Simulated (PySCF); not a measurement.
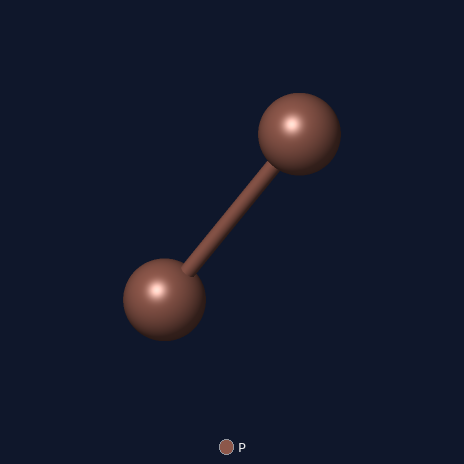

Source: calculation with PySCF.

Describe the molecule.

Formula P₂. The point group is D∞h.

The PBE0-D3(BJ)/def2-SVP geometry optimisation behind this (2 atoms in its input) needed 3.1 s of wall time on one thread of AMD EPYC, with a peak memory of 0.26 GiB. The host was shared with other jobs, which can slow a run.
